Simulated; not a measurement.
# Run report: TiCl2, single-point calculation

System: TiCl2 (Fm-3m, 3 atoms in the cell).
Method: DFT PBE+U, scalar-relativistic, plane waves, PAW, Ueff = 4 eV on Ti d, spin-polarised.

The structure was built on a prototype by a generator; it need not be a known phase. It belongs to a series of runs on one base structure; here: large parallel starting moments. Figures and captions count atoms from 1; the log counts them from 0 in places.

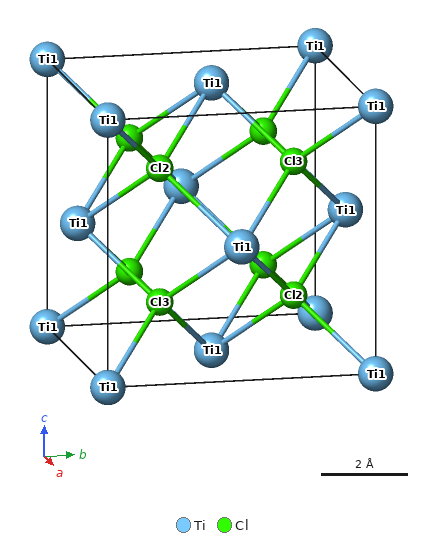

*The structure (ball-and-stick view of the cell 4 times as large as that of the calculation, set on its symmetry axes, seen slightly off an axis; atoms are numbered from 1 in the order of the input).*

Near neighbours in the crystal (not all of them lie inside the picture): Ti has 8 Cl at 2.79 Å; Cl has 4 Ti at 2.79 Å.

### The input
```yaml
crystal:
  lattice:
    - [0.0, 3.2224112221, 3.2224112221]
    - [3.2224112221, 0.0, 3.2224112221]
    - [3.2224112221, 3.2224112221, 0.0]
  atoms:
    - { symbol: Ti, position: [0.0, 0.0, 0.0], spin: 2.5 }
    - { symbol: Cl, position: [0.25, 0.25, 0.25] }
    - { symbol: Cl, position: [0.75, 0.75, 0.75] }
basis:
  ecutwfc: 420
kpoints:
  mp_grid: { grid: [6, 6, 6] }
hamiltonian:
  xc: pbe
  hubbard: { sites: [{ species: Ti, l: d, u_eff: 4.0 }] }
scf:
  occupations: { method: gaussian, width: 0.02 }
output:
  forces: true
  stress: true
  eigenvalues: true
  populations: true
  write_density: true
  write_potential: true
  elf: true
  volumetric_format: npy
magnetization:
  spin_polarized: true
```

Run on 1 thread of AMD EPYC (Zen 3), 189 GiB of memory available, shared host.

Command:
```bash
dft run input.yaml --threads 1 --pin off --max-ram 2560MiB --backend cpu --events-out ev --progress --plain --runs-dir out
```

### Log
```
Warning: where an SCF of this run starts from atoms to list the orders of its open shells, Ti (site 0, from 0) starts with 2.00 μB on its 3d shell, in the place of the 2.50 μB that the deck gives it: its open shells can hold no more by Hund's first rule. To start from spheres of the given moment, type scf.initial_density.shell_occupations: []
Ti: projections on atomic orbitals take those of the free atom [Ne] 3s2 3p6 3d2 4s2, of charge +0.00 (hamiltonian.pseudopotentials.projection_atoms); the dataset's partial waves leave at most 4.1e-7 of an orbital's norm unspanned inside its sphere
Cl: projections on atomic orbitals take those of the free atom [Ne] 3s2 3p5, of charge +0.00 (hamiltonian.pseudopotentials.projection_atoms); the dataset's partial waves leave at most 2.1e-7 of an orbital's norm unspanned inside its sphere
Engine: dft, x86_64-unknown-linux-gnu
Pseudopotentials: kind: paw
Pseudopotential: Ti, paw, valence charge 12, recommended cutoff 420 eV (normal), Ti.paw
Pseudopotential: Cl, paw, valence charge 7, recommended cutoff 420 eV (normal), Cl.paw
Functional definition: PBE
  parameter kappa = 0.804
  parameter beta = 0.06672455060314922
  exchange = pbe_x(kappa = kappa, mu = beta*pi^2/3)
  correlation = pbe_c(beta = beta)
Crystal: 3 atoms, lattice volume = 66.923 Å³
Basis set: ecut = 420 eV, 1291 PW (Γ), exchange–correlation on 64×64×64 points (8 copies of the dense FFT grid, shifted against one another)
Bands: 19, of which v1, the nominal top of the filled ones, is band 13 counted from 1 (12 counted from 0)
Symmetry: 48 space group operations
Space group: Fm-3m (ITA 225), of the structure as read, at distance tolerance 4.1e-5 Å
Magnetic group: BNS 225.116 (UNI 1618), of the structure as read, at distance tolerance 4.1e-5 Å
k-points: 16 of 216
Non-local potential: Ti, projectors of the file, l = 0: 3, l = 1: 2, l = 2: 3, l = 3: 1
Non-local potential: Cl, projectors of the file, l = 0: 2, l = 1: 2, l = 2: 2
PAW form: soft (Blöchl's): semilocal exchange-correlation on the pseudo side does not see the compensation charge
PAW one-centre angular grid: Ti, 590 points (default); XC on 64 Gauss nodes
PAW one-centre angular grid: Cl, 110 points (default); XC on 64 Gauss nodes
Initial density: superposition of atomic densities (chi_scale 0.1, normalization cell, long waves kept (reshape's long-wave potential 0.00 eV rms))
Starting moments: Σ|m| = 2.5 μB on 1 of 3 sites
Initial wavefunctions: pseudopotential atomic-orbital guess
Functional: x = pbe(κ = 0.804, μ = 0.2195149727645171), c = pbe(β = 0.06672455060314922)
SCF iter   1: F=—  HF=-4661.804904 eV  |F-HF|=—  |Δ(HF+E_count)|=         —  Δρ=1.15e-1 (↑1.15e-1 ↓5.77e-2)  dr2=3.19e1  dr2_m=6.45e-1  M=2.616 μB ∫|m|=4.128 μB  β_m=1.00  ethr=3.10e-3  ⟨swp⟩=5.9  Hψ=2527  notcnv=0
preconditioner: auto → none  [insulator: Δε(μ)=0.033 eV  Ē_g=8.259 eV  σ=0.020 eV  W_gap=0.62  n_scr=14 (ndim 8)  ℏωp=19.3 eV  f_vac=0.022  D(μ)=5.21/eV (n_scr^D=58)  ε∞_Penn≈6.4]
SCF iter   2: F=—  HF=-4660.854505 eV  |F-HF|=—  |Δ(HF+E_count)|=   9.50e-1  Δρ=9.56e-2 (↑9.56e-2 ↓2.41e-2)  dr2=6.22e0  dr2_m=1.88e0  M=2.000 μB ∫|m|=2.191 μB  β_m=0.30  ethr=3.10e-3  ⟨swp⟩=3.8  Hψ=1685  notcnv=0  defer=43
SCF iter   3: F=—  HF=-4660.198322 eV  |F-HF|=—  |Δ(HF+E_count)|=   6.56e-1  Δρ=5.02e-2 (↑5.02e-2 ↓1.74e-2)  dr2=1.18e0  dr2_m=5.92e-1  M=2.000 μB ∫|m|=2.276 μB  β_m=0.30  ethr=3.10e-3  ⟨swp⟩=3.8  Hψ=1587  notcnv=0  defer=43
SCF iter   4: F=—  HF=-4660.994946 eV  |F-HF|=—  |Δ(HF+E_count)|=   7.97e-1  Δρ=3.01e-2 (↑1.92e-2 ↓3.01e-2)  dr2=2.21e0  dr2_m=5.00e-2  M=2.000 μB ∫|m|=2.611 μB  β_m=1.00  ethr=3.10e-3  ⟨swp⟩=3.1  Hψ=1670  notcnv=0  defer=44
SCF iter   5: F=—  HF=-4660.680158 eV  |F-HF|=—  |Δ(HF+E_count)|=   3.15e-1  Δρ=1.24e-2 (↑1.24e-2 ↓6.53e-3)  dr2=4.54e-2  dr2_m=4.41e-2  M=2.000 μB ∫|m|=2.237 μB  β_m=0.30  ethr=3.10e-3  ⟨swp⟩=3.1  Hψ=1467  notcnv=0  defer=43
SCF iter   6: F=—  HF=-4660.838397 eV  |F-HF|=—  |Δ(HF+E_count)|=   1.58e-1  Δρ=9.26e-3 (↑9.26e-3 ↓3.65e-3)  dr2=3.70e-2  dr2_m=2.52e-2  M=2.000 μB ∫|m|=2.205 μB  β_m=0.30  ethr=1.74e-4  ⟨swp⟩=2.0  Hψ=940  notcnv=0  defer=42
Mixer restart at iter 6: flushing history
spin-set hold released at iteration 6 (site moments contracting): the magnetisation degrees of freedom join the quasi-Newton model from the next iteration; the mixer history was flushed
SCF iter   7: F=—  HF=-4660.908057 eV  |F-HF|=—  |Δ(HF+E_count)|=   6.97e-2  Δρ=5.12e-3 (↑5.12e-3 ↓3.58e-3)  dr2=3.47e-3  dr2_m=1.12e-2  M=2.000 μB ∫|m|=2.190 μB  β_m=0.55  ethr=1.42e-4  ⟨swp⟩=2.7  Hψ=980  notcnv=0  defer=42
SCF iter   8: F=—  HF=-4660.993020 eV  |F-HF|=—  |Δ(HF+E_count)|=   8.50e-2  Δρ=3.20e-3 (↑3.20e-3 ↓4.19e-4)  dr2=8.63e-3  dr2_m=1.92e-3  M=2.000 μB ∫|m|=2.130 μB  β_m=0.52  ethr=1.33e-5  ⟨swp⟩=2.5  Hψ=1288  notcnv=0  defer=42
SCF iter   9: F=—  HF=-4660.995202 eV  |F-HF|=—  |Δ(HF+E_count)|=   2.18e-3  Δρ=4.49e-4 (↑4.32e-4 ↓4.49e-4)  dr2=5.33e-6  dr2_m=1.16e-4  M=2.000 μB ∫|m|=2.114 μB  β_m=0.76  ethr=1.33e-5  ⟨swp⟩=2.7  Hψ=1210  notcnv=0  defer=41
SCF iter  10: F=—  HF=-4660.995449 eV  |F-HF|=—  |Δ(HF+E_count)|=   2.47e-4  Δρ=1.26e-4 (↑1.26e-4 ↓6.13e-5)  dr2=5.27e-6  dr2_m=5.11e-6  M=2.000 μB ∫|m|=2.105 μB  β_m=0.81  ethr=2.05e-8  ⟨swp⟩=3.3  Hψ=1346  notcnv=0  defer=41
SCF iter  11: F=—  HF=-4660.995458 eV  |F-HF|=—  |Δ(HF+E_count)|=   8.73e-6  Δρ=2.81e-5 (↑1.43e-5 ↓2.81e-5)  dr2=5.13e-7  dr2_m=1.83e-7  M=2.000 μB ∫|m|=2.103 μB  β_m=0.77  ethr=2.03e-8  ⟨swp⟩=2.8  Hψ=1030  notcnv=0  defer=41
iter 12 did not close the SCF: its close was put off for a magnetic moment that had not settled (scf_convergence_deferred on its scf_iter line)
SCF iter  12: F=-4660.995458 eV  HF=-4660.995458 eV  |F-HF|=1.50e-8  |Δ(HF+E_count)|=   1.39e-7  Δρ=1.18e-5 (↑1.18e-5 ↓5.48e-6)  dr2=4.22e-8  dr2_m=4.10e-8  M=2.000 μB ∫|m|=2.103 μB  β_m=0.81  ethr=3.85e-10  ⟨swp⟩=13.8  Hψ=4319  notcnv=0
SCF iter  13: F=-4660.995458 eV  HF=-4660.995458 eV  |F-HF|=1.26e-9  |Δ(HF+E_count)|=   4.65e-8  Δρ=1.95e-6 (↑1.95e-6 ↓1.33e-6)  dr2=1.04e-9  dr2_m=1.51e-9  M=2.000 μB ∫|m|=2.103 μB  ethr=1.62e-10  ⟨swp⟩=5.4  Hψ=3257  notcnv=0
SCF 1 converged in 13 iterations: F = -4660.995458 eV  dr2 = 1.04e-9
  greatest PAW one-centre occupation: 0.999 electrons in one spin orbital (limit 2), on the Ti atom at site 0 (counted from 0), in its partial waves of l = 0
Symmetry: 8 space group operations
k-points: 36 of 216
Initial density: read from a saved state, or passed on in memory by an earlier SCF of this step, an earlier step, the calling program or the single point that the run made first
Starting moments: Σ|m| = 2.5 μB on 1 of 3 sites; this step starts from the density that it was given
Initial wavefunctions: those read from a saved state, or passed on in memory by an earlier step or the calling program
iter 1 solved again at ethr=4.01e-12 eV; its pass at ethr=3.85e-6 eV (dr2=1.04e-9 eV) is discarded
SCF iter   1: F=—  HF=-4660.995458 eV  |F-HF|=—  |Δ(HF+E_count)|=         —  Δρ=1.95e-6 (↑1.95e-6 ↓1.33e-6)  dr2=1.04e-9  dr2_m=1.51e-9  M=2.000 μB ∫|m|=2.103 μB  ethr=4.01e-12  ⟨swp⟩=1.0  Hψ=7734  notcnv=0
preconditioner: auto → none  [insulator: Δε(μ)=4.142 eV  Ē_g=10.549 eV  σ=0.020 eV  W_gap=1.00  n_scr=14 (ndim 8)  ℏωp=19.3 eV  f_vac=0.063  D(μ)=0.00/eV (n_scr^D=0)  ε∞_Penn≈4.3]
SCF iter   2: F=—  HF=-4660.992677 eV  |F-HF|=—  |Δ(HF+E_count)|=   2.78e-3  Δρ=3.55e-4 (↑3.55e-4 ↓1.31e-4)  dr2=3.36e-5  dr2_m=7.87e-6  M=2.000 μB ∫|m|=2.102 μB  ethr=3.85e-6  ⟨swp⟩=1.0  Hψ=6883  notcnv=0
SCF iter   3: F=—  HF=-4660.995443 eV  |F-HF|=—  |Δ(HF+E_count)|=   2.77e-3  Δρ=4.24e-5 (↑4.24e-5 ↓1.37e-5)  dr2=1.74e-6  dr2_m=1.72e-7  M=2.000 μB ∫|m|=2.103 μB  ethr=1.54e-6  ⟨swp⟩=1.0  Hψ=3304  notcnv=0
SCF iter   4: F=-4660.995458 eV  HF=-4660.995458 eV  |F-HF|=2.04e-9  |Δ(HF+E_count)|=   1.46e-5  Δρ=1.30e-6 (↑1.30e-6 ↓4.89e-7)  dr2=2.18e-9  dr2_m=1.45e-10  M=2.000 μB ∫|m|=2.103 μB  ethr=3.85e-10  ⟨swp⟩=1.0  Hψ=3025  notcnv=0
SCF 2 converged in 4 iterations: F = -4660.995458 eV  dr2 = 2.18e-9
an SCF along what the orbitals of the run's state read of its open shells (or to have them read: on a GPU, or by another smearing), with 40 of the crystal's symmetry operations given up (36 k-points in place of 16), reached no lower state that the run goes on to. This is no proof of a minimum
SCF converged after 13 iterations
Magnetization: 2.0000 μB (14.0000 up, 12.0000 down)
Absolute magnetization: 2.1009 μB (∫|ρ↑−ρ↓|, with the PAW one-centre terms)
Spin contamination: 0.0054 ħ² per cell (⟨S²⟩ above its minimum at these occupations)
Per-site moments (μB) at R_I (Å): [(1.69743953833166, 1.1511596166586966), (-0.016037845610043792, 1.1511596166586966), (-0.016037845610043816, 1.1511596166586966)]
Free energy (F): -4660.995458 eV
Harris-Foulkes:  -4660.995458 eV  (|F-HF|=1.26e-9)
Internal energy: -4660.995458 eV  (E = F + TS)
E sigma→0 (E₀):  -4660.995458 eV
Fermi energy:    7.028450 eV
--- Per-component energies (eV) ---
  E_band       = -254.179425
  E_kinetic    = 592.446683
  E_local      = -1589.702650  (includes V_loc(G=0)·N_el)
  E_nonlocal   = 70.450016
  E_hartree    = 603.556089
  E_xc         = -310.630853
  E_vxc        = -364.427655  (∫ρ·V_xc dr)
  E_hubbard    = 0.962696  (on-site DFT+U / exact-exchange correction)
  E_vhub       = -3.051877  (the Hubbard potential's part of the band-sum identity)
  E_paw        = -2368.240031  (= ΣΔE_a)
  E_vpaw       = -167.004953  (= ΣTr[D̂ρ^β])
  E_aug_tail   = 0.000303  (compensation charges beyond the density's cutoff)
  E_ewald      = -1659.837710
  E_smearing   = -0.000000  (= −TS)
  E_closure    = 0.000000  (closes the sum)
  Σ components = -4660.995458   (vs F -4660.995458, Δ=0.00e0)
--- Forces (eV/Å), atoms counted from 1 ---
  atom   1  Ti    -0.00000000    -0.00000000    -0.00000000
  atom   2  Cl     0.00000000     0.00000000    -0.00000000
  atom   3  Cl     0.00000000     0.00000000    -0.00000000
  max |Σ_I F_I| component: 6.36e-18 eV/Å
--- Stress (GPa, compression-positive) ---
       -0.009490       0.000000       0.000000
       -0.000000      -0.009490      -0.000000
        0.000000      -0.000000      -0.009490
  P = ⅓ Tr σ = -0.0095 GPa (-0.095 kbar)
--- Band table (eV; the first three rows and the last of 32) ---
  k-point 0 ↑: bands = ["-51.1551", "-27.4227", "-27.4227", "-27.4227", "-9.7055", "-8.0549", "1.8468", "1.8468", "1.8468", "4.0174", "4.0174", "4.0174", "4.4036", "4.4036", "9.0992", "10.1912", "10.1912", "10.1912", "11.6401"]
  k-point 1 ↑: bands = ["-51.1550", "-27.4243", "-27.4229", "-27.4229", "-9.5886", "-8.1600", "1.9343", "1.9343", "1.9532", "3.5288", "3.5308", "3.5308", "4.7480", "4.7480", "9.6539", "9.9557", "10.0417", "10.0417", "12.0178"]
  k-point 2 ↑: bands = ["-51.1547", "-27.4275", "-27.4234", "-27.4234", "-9.2717", "-8.4468", "2.1180", "2.1426", "2.1426", "2.7874", "3.0067", "3.0067", "4.9301", "4.9301", "9.3234", "9.8900", "9.8900", "11.3017", "12.5020"]
  k-point 15 ↓: bands = ["-49.5369", "-25.8157", "-25.8128", "-25.8114", "-8.9329", "-8.6767", "0.7759", "1.2925", "2.0926", "3.3831", "4.2632", "4.6186", "10.1871", "10.3019", "10.3164", "10.5250", "11.0549", "12.5599", "13.9101"]
Occupation matrices written to [file]
--- Löwdin populations: 3 sites ---
  site symbol       q [e]    m [muB]
     0     Ti     10.9299     2.0347
     1     Cl      7.4847    -0.0279
     2     Cl      7.4847    -0.0279
  spilling = 0.003874 (of n_electrons = 26.000000)
```

### File populations.tsv
```
# site	symbol	l	j	q_up	q_dn
# orbitals = lowdin
# n_electrons = 26.000000
# spilling = 0.003874
# projection_atom_Ti: [Ne] 3s2 3p6 3d2 4s2
# projection_atom_Cl: [Ne] 3s2 3p5
0	Ti	0_3S	-	0.995250	0.995535
0	Ti	0_4S	-	0.242982	0.208946
0	Ti	1_3P	-	2.999513	2.999493
0	Ti	2_3D	-	2.244565	0.243633
1	Cl	0_3S	-	0.954667	0.955015
1	Cl	1_3P	-	2.773726	2.801277
2	Cl	0_3S	-	0.954667	0.955015
2	Cl	1_3P	-	2.773726	2.801277
```

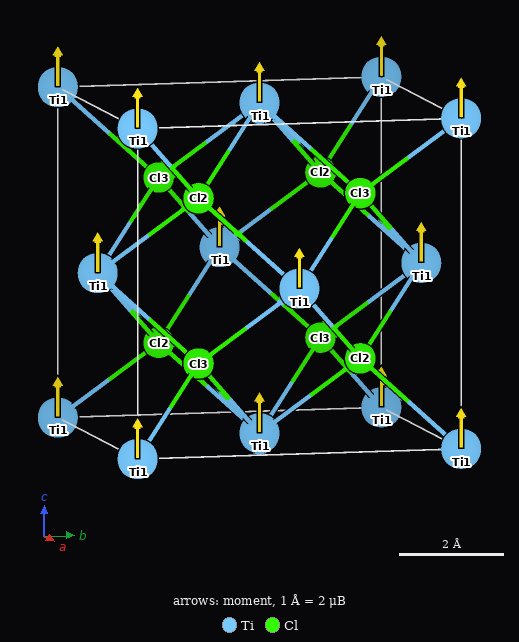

*Magnetic moments of the sites as yellow arrows (ball-and-stick view of the cell 4 times as large as that of the calculation, set on its symmetry axes, seen slightly off an axis; atoms are numbered from 1 in the order of the input); small moments hardly show. The run is collinear, so the axis drawn is arbitrary.*

Site moments: Ti1 (1.70 μB). They are counted near the atoms and needn't add up to the moment of the cell.

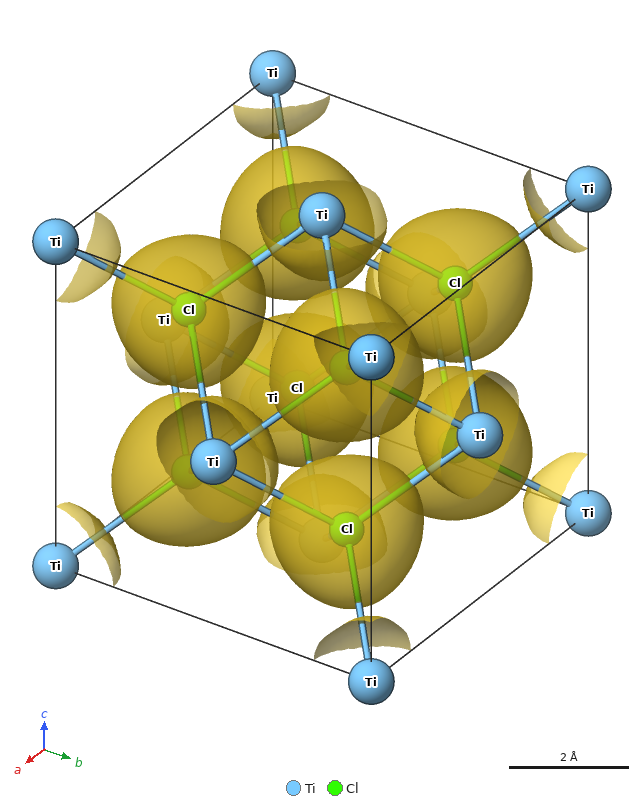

*Isosurface of the valence charge density (pseudo) at 0.2 e/Å³ (yellow), seen at an oblique angle. Sticks mark near contacts. The outline is the cell set on symmetry axes.*

At this value the density breaks into separate islands; it holds about 85 % of the electrons treated as valence (semicore included). It is pinched off along the Ti–Cl (2.79 Å) contacts. On the grid the lowest density along these lines, outside the cores, is 0.15 e/Å³ (Ti–Cl, 2.79 Å). In a PAW calculation such maps are meaningful between the atoms, not at the nuclei.

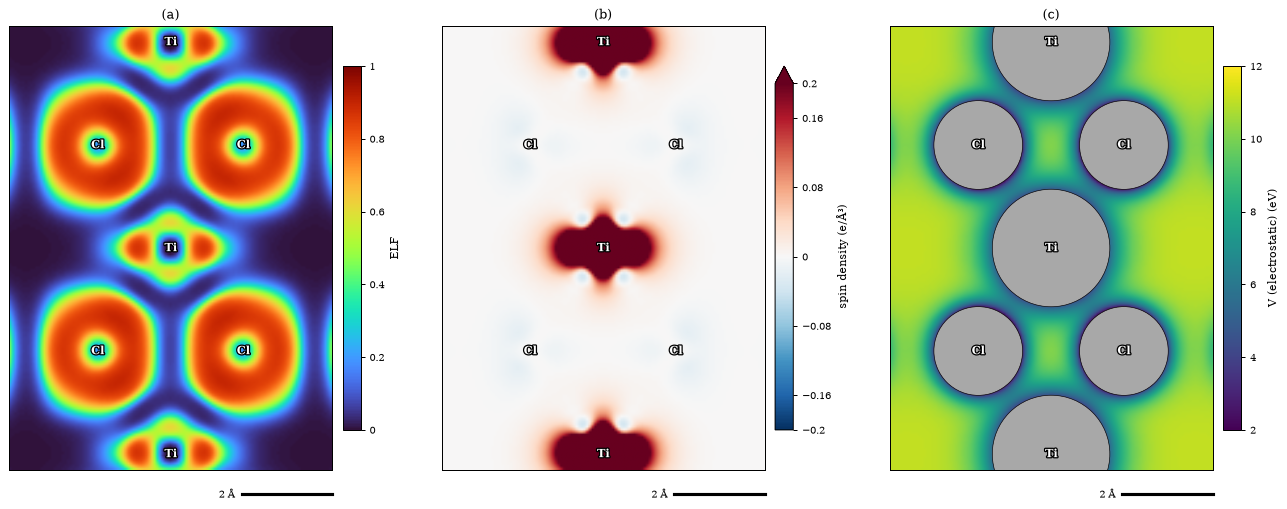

*(a) electron localisation function; (b) magnetisation density (up minus down); (c) electrostatic potential (local pseudopotential plus Hartree) felt by an electron on the (110) plane of the conventional cell. Grey discs, where drawn, cover atomic cores.*

The strong features right at Ti lie inside the PAW spheres (semicore, d or f shells) and say nothing about bonding. The cell of the calculation (3 atoms) carries 2.0 μB net. Outside the cores the potential energy rises away from the atoms and is highest about 2.8 Å from the nearest atoms; outside the discs it spans about 8 eV, and its zero is arbitrary.

### Summary

| quantity | value |
| --- | --- |
| outcome | converged |
| space group (tolerance 0.01 Å) | Fm-3m (225) |
| electrons treated | 26 |
| free energy | −4660.9955 eV |
| Fermi energy | 7.028 eV |
| gap on the k-point mesh | 4.14 eV |
| net moment of the cell | 2.00 μB |
| integrated absolute moment | 2.10 μB |
| pressure | −0.01 GPa |
| largest force (length of the vector) | under 0.001 eV/Å |
| wall time | 36 s |
| peak memory | 0.55 GiB |

### Notes

The electronic state found may not be the lowest one.
